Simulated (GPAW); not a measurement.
```
Ga F
1.0
     5.15392    0.00000    0.00000
     0.00000    0.00000   -5.15392
     0.00000    5.15392    0.00000
Ga F
4 4
Direct
  0.75000 0.75000 0.25000
  0.25000 0.75000 0.75000
  0.25000 0.25000 0.25000
  0.75000 0.25000 0.75000
  0.50000 0.50000 0.00000
  0.00000 0.50000 0.50000
  0.00000 0.00000 0.00000
  0.50000 0.00000 0.50000
```

Space group F-43m; a generated structure, not necessarily the stable one; computed pressure about 7 GPa in this cell.

Theory: GPAW 26.7.0, Kohn-Sham DFT of a periodic cell, LDA, GPAW PAW data sets (gpaw-data 1.2.1).

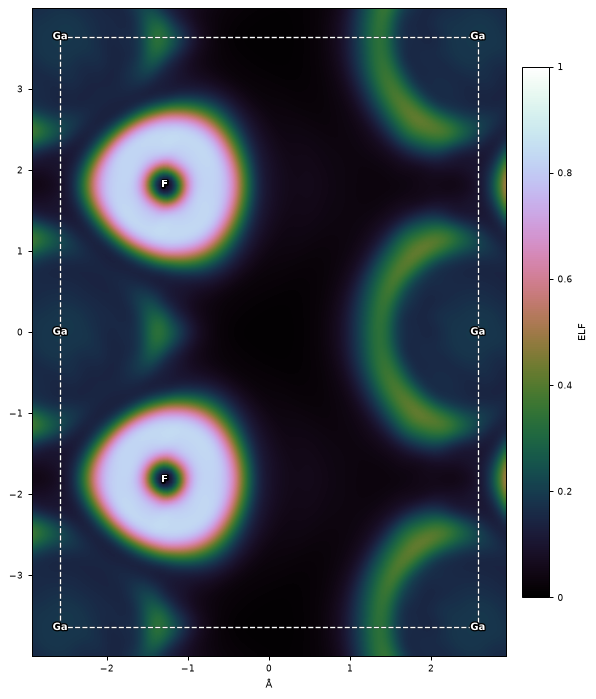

GaF. ELF on the (110) plane of the conventional cell.

Interpret the plot.

The plane passes through Ga and F nuclei. Ga–F (2.23 Å): the ELF peaks at about 0.85 in the valence shell of F, 0.6 Å from its nucleus, and drops to about 0.15 between the two atoms; no shared electron pair shows on this line.

The GPAW run behind this (2 atoms in its input) took 5.7 s of wall time on one thread of Arm Neoverse V1. The host was shared with other jobs.
